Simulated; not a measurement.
Single-point calculation, with input and output: HfO3

HfO3 (slab, 4 atoms in the cell), computed with DFT, PBE, dispersion d3bj, plane waves, PAW, PAW set soft_1, Ueff = 8 eV on Hf d, spin-polarised.

Figures and captions count atoms from 1; the log counts them from 0 in places.

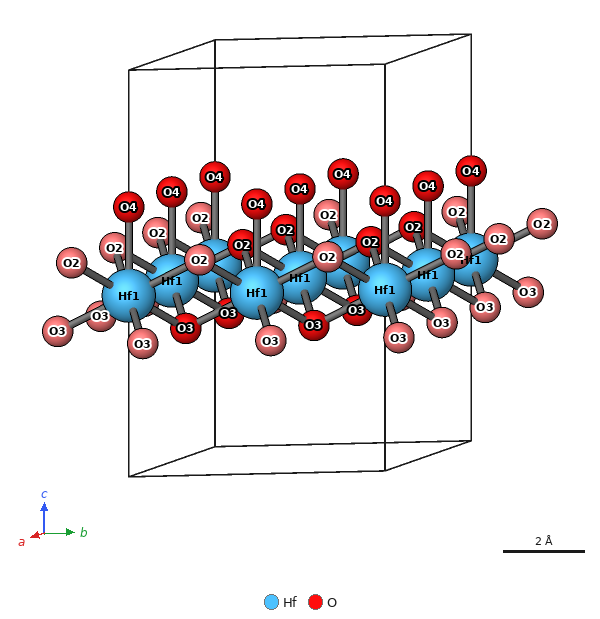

**Figure 1.** The input geometry (ball-and-stick view of the 2 × 2 repeat of the cell, with the vacuum cut short, seen slightly off an axis; neighbours outside the cell are drawn fainter; atoms are numbered from 1 in the order of the input).

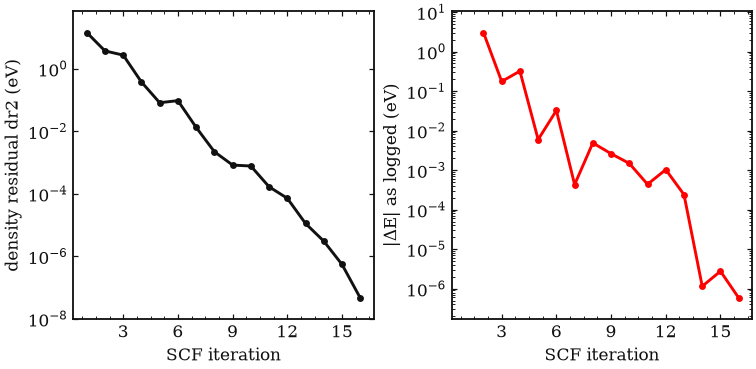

**Figure 2.** Convergence of the self-consistent field: density residual dr2 and size of the energy change against the SCF iteration. The residual falls almost steadily, with no more than small rises.

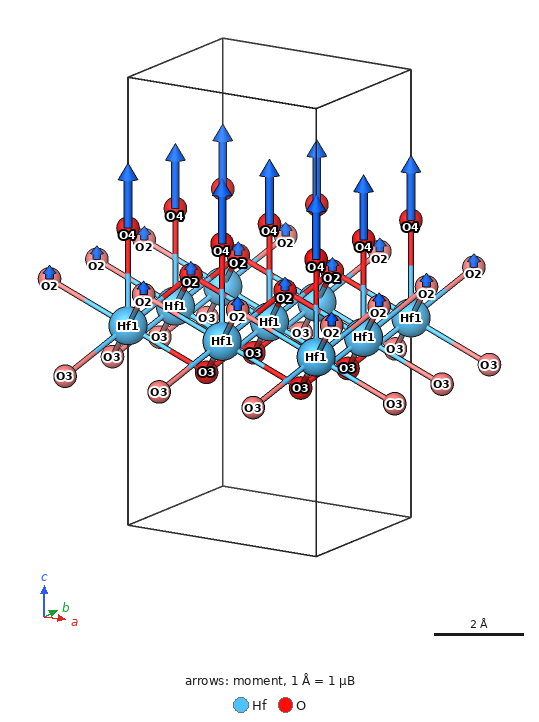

**Figure 3.** Magnetic moments of the sites as blue arrows (ball-and-stick view of the 2 × 2 repeat of the cell, with the vacuum cut short, seen slightly off an axis; neighbours outside the cell are drawn fainter; atoms are numbered from 1 in the order of the input); small moments hardly show. The run is collinear, so the axis drawn is arbitrary. Site moments: O4 (1.50 μB); O2 (0.32 μB). They are counted near the atoms and needn't add up to the moment of the cell.

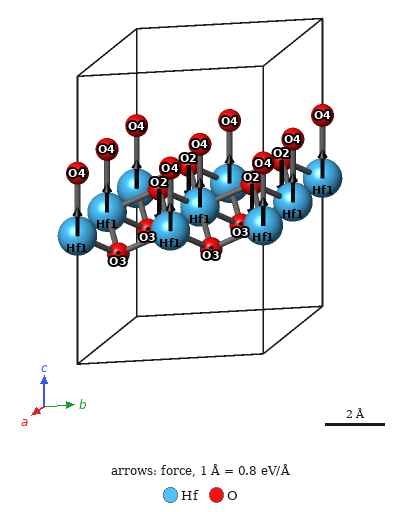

**Figure 4.** Forces on the atoms as black arrows (ball-and-stick view of the 2 × 2 repeat of the cell, with the vacuum cut short, seen slightly off an axis; atoms are numbered from 1 in the order of the input); the smallest are left out. The largest act on O2 (0.98 eV/Å); Hf1 (0.83 eV/Å). The geometry is not a stationary point of this energy.

The input and output of the run follow.

**Input**
```yaml
crystal:
  lattice:
    - [3.2429183348, 0.0, 0.0]
    - [-1.6214591674, 2.8084496603, 0.0]
    - [0.0, 0.0, 17.4470812288]
  atoms:
    - { symbol: Hf, position: [0.0, 0.0, 0.2850643354] }
    - { symbol: O, position: [0.3333333333, 0.6666666667, 0.3408639618] }
    - { symbol: O, position: [0.6666666667, 0.3333333333, 0.229264709] }
    - { symbol: O, position: [1.0, 1.0, 0.4122995413], spin: 2.0 }
basis:
  precision: f64
kpoints:
  mp_grid: { grid: [9, 9, 1] }
hamiltonian:
  xc: pbe
  pseudopotentials: { kind: paw, paw: { folder: soft_1 } }
  dispersion: d3bj
  hubbard: { sites: [{ species: Hf, l: d, u_eff: 8.0 }], double_counting: amf }
scf:
  occupations: { method: tetrahedron_uncorrected }
  eigensolver: { kind: davidson }
output:
  forces: true
  eigenvalues: true
magnetization:
  spin_polarized: true
efield:
  axis: 3
  dipole_correction: true
  ramp_width: 0.04
```

Launched with:
```bash
dft run input.yaml --threads 1 --pin off --max-ram 3072MiB --backend cpu --events-out ev --progress --plain --runs-dir out
```

**Log**
```
Hf: projections on atomic orbitals take those of the free atom [Kr 4d10] 4f14 5s2 5p6 5d2 6s2, of charge +0.00 (hamiltonian.pseudopotentials.projection_atoms); the dataset's partial waves leave at most 4.9e-5 of an orbital's norm unspanned inside its sphere
O: projections on atomic orbitals take those of the free atom [He] 2s2 2p4, of charge +0.00 (hamiltonian.pseudopotentials.projection_atoms); the dataset's partial waves leave at most 1.9e-8 of an orbital's norm unspanned inside its sphere
Engine: dft, x86_64-unknown-linux-gnu
Pseudopotentials: kind: paw
Pseudopotential: Hf, paw, valence charge 26, recommended cutoff 420 eV (normal), [file]
Pseudopotential: O, paw, valence charge 6, recommended cutoff 420 eV (normal), [file]
Functional definition: PBE
  parameter kappa = 0.804
  parameter beta = 0.06672455060314922
  exchange = pbe_x(kappa = kappa, mu = beta*pi^2/3)
  correlation = pbe_c(beta = beta)
davidson cushion auto → on  (no smearing: the cushion is to keep the highest requested band from converging to the state above it; the Hubbard manifold alone would not arm it, block headroom 5 ≥ Hubbard manifold empty extent 4; pin scf.eigensolver.cushion to override)
Crystal: 4 atoms, lattice volume = 158.901 Å³
Basis set: ecut = 420 eV, 3179 PW (Γ), exchange–correlation on 48×48×240 points (8 copies of the dense FFT grid, shifted against one another)
Bands: 28, of which v1, the nominal top of the filled ones, is band 22 counted from 1 (21 counted from 0)
Symmetry: 6 space group operations
k-points: 12 of 81 (time reversal used)
Non-local potential: Hf, projectors of the file, l = 0: 3, l = 1: 2, l = 2: 2, l = 3: 3
Non-local potential: O, projectors of the file, l = 0: 2, l = 1: 2, l = 2: 1
PAW form: soft (Blöchl's): semilocal exchange-correlation on the pseudo side does not see the compensation charge
PAW one-centre angular grid: Hf, 590 points (default); XC on 64 Gauss nodes
PAW one-centre angular grid: O, 110 points (default); XC on 64 Gauss nodes
Initial density: superposition of atomic densities (neutral atoms: chi_scale 0, normalization atom)
Starting moments: Σ|m| = 2 μB on 1 of 4 sites
Initial wavefunctions: pseudopotential atomic-orbital guess
Functional: x = pbe(κ = 0.804, μ = 0.2195149727645171), c = pbe(β = 0.06672455060314922)
iter 1 solved again at ethr=3.29e-2 eV; its pass at ethr=1.00e-1 eV (dr2=1.45e1 eV) is discarded
SCF iter   1: F=—  HF=-17427.755459 eV  |F-HF|=—  |Δ(HF+E_count)|=         —  Δρ=5.21e-2 (↑4.94e-2 ↓5.21e-2)  dr2=1.44e1  dr2_m=3.98e-1  M=2.000 μB ∫|m|=2.057 μB  β_m=0.30  ethr=3.29e-2  p=-0.000 e·Å  D=-7.31e-6 V/Å  ΔV_dip=0.00 eV  dr2_dipole=3.11e-2  V_vac-E_F(+/−)=9.07/9.07 eV  ⟨swp⟩=3.5  Hψ=3396  notcnv=0
efield: sawtooth ramp at fractional position 0.8008 (placed from the atoms, in the widest stretch of the axis that holds none; the zero of the levels goes with the place), width 0.0400; the density the first Hamiltonian is built on has a dipole p = -0.000 e·Å; the dipole correction subtracts the counter field D = -7.31e-6 V/Å, which shifts the + side's vacuum level by +0.00 eV against the − side's; the planar-averaged density in the ramp window peaks in size at 5.6e-6 e/Å³
preconditioner: auto → none  [insulator: Δε(μ)=0.627 eV  Ē_g=17.198 eV  n_scr=12 (ndim 8)  ℏωp=19.1 eV  f_vac=0.671  ε∞_Penn≈2.2]
SCF iter   2: F=—  HF=-17424.718465 eV  |F-HF|=—  |Δ(HF+E_count)|=    3.04e0  Δρ=3.82e-2 (↑1.34e-2 ↓3.82e-2)  dr2=3.71e0  dr2_m=5.32e-1  M=2.000 μB ∫|m|=2.050 μB  β_m=0.30  ethr=3.28e-2  p=0.070 e·Å  D=7.99e-2 V/Å  ΔV_dip=-1.39 eV  dr2_dipole=6.45e-1  V_vac-E_F(+/−)=7.88/9.27 eV  ⟨swp⟩=3.6  Hψ=1673  notcnv=0  defer=4  κ⁻¹=1.0e0(r=1)
SCF iter   3: F=—  HF=-17424.893728 eV  |F-HF|=—  |Δ(HF+E_count)|=   1.75e-1  Δρ=2.11e-2 (↑1.14e-2 ↓2.11e-2)  dr2=2.72e0  dr2_m=1.26e-1  M=2.000 μB ∫|m|=2.092 μB  β_m=1.00  ethr=8.43e-3  p=-0.159 e·Å  D=-1.81e-1 V/Å  ΔV_dip=3.16 eV  dr2_dipole=4.31e-1  V_vac-E_F(+/−)=9.18/6.02 eV  ⟨swp⟩=4.2  Hψ=1691  notcnv=0  defer=11  κ⁻¹=1.6e-1(r=2)
SCF iter   4: F=—  HF=-17424.572907 eV  |F-HF|=—  |Δ(HF+E_count)|=   3.21e-1  Δρ=9.62e-3 (↑9.62e-3 ↓9.47e-3)  dr2=3.75e-1  dr2_m=1.45e-2  M=2.000 μB ∫|m|=2.072 μB  β_m=0.30  ethr=6.19e-3  p=-0.058 e·Å  D=-6.55e-2 V/Å  ΔV_dip=1.14 eV  dr2_dipole=1.24e-2  V_vac-E_F(+/−)=8.79/7.64 eV  ⟨swp⟩=2.8  Hψ=1527  notcnv=0  κ⁻¹=3.5e-3(r=3)
SCF iter   5: F=—  HF=-17424.566953 eV  |F-HF|=—  |Δ(HF+E_count)|=   5.95e-3  Δρ=8.55e-3 (↑5.33e-3 ↓8.55e-3)  dr2=8.17e-2  dr2_m=3.25e-2  M=2.000 μB ∫|m|=2.069 μB  β_m=0.30  ethr=8.52e-4  p=-0.046 e·Å  D=-5.24e-2 V/Å  ΔV_dip=0.91 eV  dr2_dipole=1.32e-3  V_vac-E_F(+/−)=8.47/7.55 eV  ⟨swp⟩=3.2  Hψ=1570  notcnv=0  defer=3  κ⁻¹=2.3e-3(r=4)
SCF iter   6: F=—  HF=-17424.599235 eV  |F-HF|=—  |Δ(HF+E_count)|=   3.23e-2  Δρ=6.62e-3 (↑2.66e-3 ↓6.62e-3)  dr2=9.51e-2  dr2_m=2.67e-2  M=2.000 μB ∫|m|=2.069 μB  β_m=0.30  ethr=1.86e-4  p=-0.046 e·Å  D=-5.22e-2 V/Å  ΔV_dip=0.91 eV  dr2_dipole=1.51e-2  V_vac-E_F(+/−)=8.35/7.44 eV  ⟨swp⟩=3.2  Hψ=1695  notcnv=0  κ⁻¹=1.8e-4(r=5)
SCF iter   7: F=—  HF=-17424.599666 eV  |F-HF|=—  |Δ(HF+E_count)|=   4.31e-4  Δρ=2.48e-3 (↑2.48e-3 ↓1.39e-3)  dr2=1.33e-2  dr2_m=3.82e-3  M=2.000 μB ∫|m|=2.072 μB  β_m=1.00  ethr=1.86e-4  p=-0.071 e·Å  D=-8.09e-2 V/Å  ΔV_dip=1.41 eV  dr2_dipole=1.57e-3  V_vac-E_F(+/−)=8.63/7.22 eV  ⟨swp⟩=3.0  Hψ=1640  notcnv=0  κ⁻¹=2.3e-5(r=6)
SCF iter   8: F=—  HF=-17424.604549 eV  |F-HF|=—  |Δ(HF+E_count)|=   4.88e-3  Δρ=1.39e-3 (↑5.50e-4 ↓1.39e-3)  dr2=2.21e-3  dr2_m=1.25e-3  M=2.000 μB ∫|m|=2.071 μB  β_m=0.30  ethr=3.03e-5  p=-0.066 e·Å  D=-7.48e-2 V/Å  ΔV_dip=1.30 eV  dr2_dipole=1.80e-4  V_vac-E_F(+/−)=8.60/7.29 eV  ⟨swp⟩=3.0  Hψ=1623  notcnv=0  κ⁻¹=2.4e-6(r=7)
SCF iter   9: F=—  HF=-17424.607159 eV  |F-HF|=—  |Δ(HF+E_count)|=   2.61e-3  Δρ=8.34e-4 (↑5.07e-4 ↓8.34e-4)  dr2=8.26e-4  dr2_m=6.04e-4  M=2.000 μB ∫|m|=2.071 μB  β_m=1.20  ethr=5.02e-6  p=-0.066 e·Å  D=-7.51e-2 V/Å  ΔV_dip=1.31 eV  dr2_dipole=1.37e-4  V_vac-E_F(+/−)=8.61/7.30 eV  ⟨swp⟩=2.7  Hψ=1524  notcnv=0
Mixer restart at iter 9: flushing history
spin-set hold released at iteration 9 (site moments contracting): the magnetisation degrees of freedom join the quasi-Newton model from the next iteration; the mixer history was flushed
SCF iter  10: F=—  HF=-17424.608638 eV  |F-HF|=—  |Δ(HF+E_count)|=   1.48e-3  Δρ=4.02e-4 (↑1.97e-4 ↓4.02e-4)  dr2=7.71e-4  dr2_m=5.88e-5  M=2.000 μB ∫|m|=2.072 μB  β_m=1.20  ethr=1.88e-6  p=-0.071 e·Å  D=-8.04e-2 V/Å  ΔV_dip=1.40 eV  dr2_dipole=1.55e-4  V_vac-E_F(+/−)=8.64/7.24 eV  ⟨swp⟩=3.9  Hψ=1855  notcnv=0  κ⁻¹=1.0e0(r=1)
SCF iter  11: F=—  HF=-17424.609077 eV  |F-HF|=—  |Δ(HF+E_count)|=   4.38e-4  Δρ=1.80e-4 (↑1.17e-4 ↓1.80e-4)  dr2=1.67e-4  dr2_m=1.31e-5  M=2.000 μB ∫|m|=2.072 μB  β_m=1.20  ethr=1.75e-6  p=-0.067 e·Å  D=-7.68e-2 V/Å  ΔV_dip=1.34 eV  dr2_dipole=3.02e-5  V_vac-E_F(+/−)=8.62/7.28 eV  ⟨swp⟩=3.4  Hψ=1639  notcnv=0  κ⁻¹=3.0e-2(r=2)
SCF iter  12: F=—  HF=-17424.610108 eV  |F-HF|=—  |Δ(HF+E_count)|=   1.03e-3  Δρ=1.06e-4 (↑6.79e-5 ↓1.06e-4)  dr2=7.16e-5  dr2_m=2.13e-6  M=2.000 μB ∫|m|=2.072 μB  β_m=1.20  ethr=3.80e-7  p=-0.069 e·Å  D=-7.87e-2 V/Å  ΔV_dip=1.37 eV  dr2_dipole=1.24e-5  V_vac-E_F(+/−)=8.64/7.26 eV  ⟨swp⟩=3.8  Hψ=1858  notcnv=0  κ⁻¹=1.5e-2(r=3)
SCF iter  13: F=—  HF=-17424.610348 eV  |F-HF|=—  |Δ(HF+E_count)|=   2.40e-4  Δρ=6.02e-5 (↑5.28e-5 ↓6.02e-5)  dr2=1.12e-5  dr2_m=3.80e-7  M=2.000 μB ∫|m|=2.072 μB  β_m=1.20  ethr=1.63e-7  p=-0.069 e·Å  D=-7.81e-2 V/Å  ΔV_dip=1.36 eV  dr2_dipole=5.73e-7  V_vac-E_F(+/−)=8.63/7.27 eV  ⟨swp⟩=3.8  Hψ=1872  notcnv=0  κ⁻¹=1.8e-3(r=4)
SCF iter  14: F=—  HF=-17424.610349 eV  |F-HF|=—  |Δ(HF+E_count)|=   1.15e-6  Δρ=3.66e-5 (↑3.22e-5 ↓3.66e-5)  dr2=3.05e-6  dr2_m=6.20e-8  M=2.000 μB ∫|m|=2.072 μB  β_m=1.20  ethr=2.54e-8  p=-0.069 e·Å  D=-7.82e-2 V/Å  ΔV_dip=1.36 eV  dr2_dipole=8.21e-12  V_vac-E_F(+/−)=8.63/7.27 eV  ⟨swp⟩=3.0  Hψ=1555  notcnv=0  κ⁻¹=3.9e-4(r=5)
SCF iter  15: F=—  HF=-17424.610352 eV  |F-HF|=—  |Δ(HF+E_count)|=   2.77e-6  Δρ=1.06e-5 (↑9.96e-6 ↓1.06e-5)  dr2=5.49e-7  dr2_m=5.03e-9  M=2.000 μB ∫|m|=2.072 μB  β_m=1.20  ethr=6.92e-9  p=-0.069 e·Å  D=-7.83e-2 V/Å  ΔV_dip=1.37 eV  dr2_dipole=4.42e-8  V_vac-E_F(+/−)=8.63/7.27 eV  ⟨swp⟩=3.0  Hψ=1647  notcnv=0  κ⁻¹=9.3e-5(r=6)
iter 16 solved again at ethr=1.04e-10 eV; its pass at ethr=1.25e-9 eV (dr2=4.59e-8 eV) is discarded
SCF iter  16: F=-17424.610352 eV  HF=-17424.610352 eV  |F-HF|=4.56e-8  |Δ(HF+E_count)|=   5.85e-7  Δρ=3.54e-6 (↑3.45e-6 ↓3.54e-6)  dr2=4.66e-8  dr2_m=2.64e-10  M=2.000 μB ∫|m|=2.072 μB  ethr=1.04e-10  p=-0.069 e·Å  D=-7.83e-2 V/Å  ΔV_dip=1.37 eV  dr2_dipole=2.60e-9  V_vac-E_F(+/−)=8.63/7.27 eV  ⟨swp⟩=2.6  Hψ=3171  notcnv=0
SCF 1 converged in 16 iterations: F = -17424.610352 eV  dr2 = 4.66e-8
  Residual-converged pass: ⟨swp⟩=3.3  Hψ=1715  notcnv=0  reapply=1  max |occ|·‖R‖ = 6.3e-6 eV (tolerance 6.7e-6 eV)  dr2=4.72e-8  dr2_m=2.57e-10  dr2_onsite=5.35e-8  max |Δocc| = 0.0e0
  greatest PAW one-centre occupation: 0.999 electrons in one spin orbital (limit 2), on the Hf atom at site 0 (counted from 0), in its partial waves of l = 0
this state was not tested for a lower state beside it, because the mixer in use, unlike msr1, does not test its closes by its own steps (another_mixer; see scf.mixing.algorithm and scf.lower_state_search)
SCF converged after 16 iterations
Magnetization: 2.0000 μB (23.0000 up, 21.0000 down)
Absolute magnetization: 2.0720 μB (∫|ρ↑−ρ↓|, with the PAW one-centre terms)
Spin contamination: 0.0081 ħ² per cell (⟨S²⟩ above its minimum at these occupations)
Per-site moments (μB) at R_I (Å): [(-0.0021944728288393446, 0.8704910953461117), (0.32229980675850345, 0.870491095346112), (0.043936738676253626, 0.8704910953461117), (1.497281998237643, 0.9157017261564123)]
Free energy (F): -17424.610352 eV
Harris-Foulkes:  -17424.610352 eV  (|F-HF|=4.56e-8)
Internal energy: -17424.610352 eV  (E = F + TS)
E sigma→0 (E₀):  -17424.610352 eV
Fermi energy:    -2.778752 eV
Dipole field:    D = -0.078349 V/Å  (p = -0.068802 e·Å, saw-weighted, corrected)
Work function:   Φ+ = 8.6350 eV   Φ− = 7.2680 eV
Levels:          The Fermi level and band energies are counted from a zero that moves with the ramp; work functions are not
--- Per-component energies (eV) ---
  E_band       = -698.947746
  E_kinetic    = 905.647581
  E_local      = -43497.037140  (includes V_loc(G=0)·N_el)
  E_nonlocal   = 223.063994
  E_hartree    = 21194.851165
  E_xc         = -479.010402
  E_vxc        = -525.669656  (∫ρ·V_xc dr)
  E_hubbard    = -0.129170  (on-site DFT+U / exact-exchange correction)
  E_vhub       = -0.258331  (the Hubbard potential's part of the band-sum identity)
  E_paw        = -8187.456497  (= ΣΔE_a)
  E_vpaw       = -193.317778  (= ΣTr[D̂ρ^β])
  E_aug_tail   = 0.002220  (compensation charges beyond the density's cutoff)
  E_efield     = 0.002695  (sawtooth field / dipole correction)
  E_vefield    = -1.099346  (∫n·V_field dr)
  E_ewald      = 12415.904083
  E_disp       = -0.448880  (pairwise vdW)
  E_smearing   = -0.000000  (= −TS)
  E_closure    = -0.000000  (closes the sum)
  Σ components = -17424.610352   (vs F -17424.610352, Δ=0.00e0)
DFT+U double counting: amf (around mean field; hamiltonian.hubbard.double_counting)
--- Forces (eV/Å), atoms counted from 1 ---
  atom   1  Hf     0.00000000     0.00000000     0.82762707
  atom   2  O      0.00000000    -0.00000000    -0.98020329
  atom   3  O      0.00000000     0.00000000     0.09513079
  atom   4  O      0.00000000     0.00000000     0.05734996
  max |Σ_I F_I| component: 9.55e-5 eV/Å
--- Band table (eV; the first three rows and the last of 24) ---
  k-point 0 ↑: bands = ["-63.1556", "-32.0294", "-31.6512", "-31.6512", "-21.4746", "-19.8462", "-18.7365", "-12.9958", "-12.9958", "-12.9834", "-12.9231", "-12.9231", "-12.8972", "-12.8194", "-7.4255", "-7.4255", "-6.8324", "-5.2309", "-5.2309", "-4.7462", "-3.7916", "-3.6402", "-3.6402", "2.5383", "2.5383", "3.2343", "4.6196", "5.0913"]
  k-point 1 ↑: bands = ["-63.1519", "-32.0079", "-31.7570", "-31.6695", "-21.3453", "-19.7653", "-18.8756", "-12.9900", "-12.9895", "-12.9790", "-12.9290", "-12.9240", "-12.9065", "-12.8387", "-7.3154", "-7.2878", "-6.7832", "-5.5167", "-5.2659", "-4.8028", "-3.8294", "-3.7096", "-3.4964", "2.4370", "2.7836", "3.4708", "4.6803", "5.2800"]
  k-point 2 ↑: bands = ["-63.1426", "-32.0228", "-31.9422", "-31.7156", "-21.0506", "-19.5799", "-19.1628", "-12.9756", "-12.9721", "-12.9640", "-12.9430", "-12.9321", "-12.9219", "-12.8783", "-7.1842", "-7.0904", "-6.7113", "-5.7525", "-5.2979", "-5.1653", "-3.8393", "-3.7127", "-3.2893", "2.3005", "3.3645", "3.8654", "4.8226", "5.8127"]
  k-point 11 ↓: bands = ["-63.1195", "-32.2090", "-32.2060", "-31.8337", "-19.3179", "-19.1626", "-17.4340", "-12.9785", "-12.9525", "-12.9514", "-12.9403", "-12.9376", "-12.9039", "-12.9033", "-6.6990", "-6.3496", "-6.1692", "-5.0760", "-4.4970", "-4.3195", "-2.8302", "-1.5414", "-1.2122", "3.4601", "3.4840", "3.5975", "6.5662", "6.7762"]
Occupation matrices written to [file]
```

**Key numbers**

| quantity | value |
| --- | --- |
| outcome | converged |
| electrons treated | 44 |
| free energy | −17424.6104 eV |
| Fermi energy | −2.779 eV |
| gap on the k-point mesh | 1.23 eV |
| net moment of the cell | 2.00 μB |
| integrated absolute moment | 2.07 μB |
| largest force (length of the vector) | 0.980 eV/Å |
| hardware | 1 thread of AMD EPYC 7571, 32 GiB of memory available, shared host |
| wall time | 53 s |
| peak memory | 0.44 GiB |

**Notes**

The program warns: the state was not tested for a lower one. Spin–orbit coupling is left out, which matters for Hf.
